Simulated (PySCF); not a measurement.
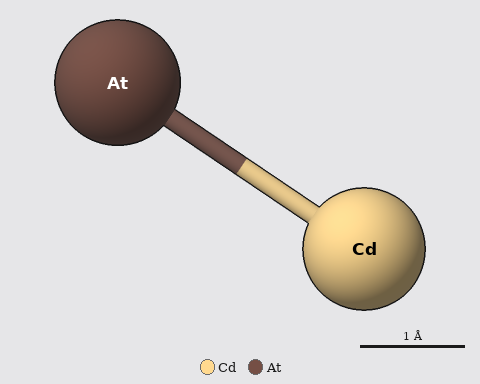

A diatomic species, drawn at its revPBE/def2-SVP (UKS) bond length. Charge 0, doublet. Singly occupied orbitals: σ↑. Program: PySCF 2.14.0; Cd def2-SVP with ECP28, At def2-SVP with ECP60; scalar-relativistic core potentials.

Give the equilibrium distance, the harmonic wavenumber and the dissociation energy to ground-configuration atoms with B2PLYP/def2-SVP (UKS); HF/def2-SVP (UHF); MP2/def2-SVP (UHF); SCS-MP2/def2-SVP (UHF); revPBE/def2-SVP (UKS).

The species is CdAt.

```tsv
level	r_e (Å)	ω_e (cm⁻¹)	D_e (eV)
B2PLYP/def2-SVP (UKS)	2.814	143	0.91
HF/def2-SVP (UHF)	2.815	152	0.84
MP2/def2-SVP (UHF)	2.763	161	0.98
SCS-MP2/def2-SVP (UHF)	2.780	157	0.82
revPBE/def2-SVP (UKS)	2.860	128	0.93
```
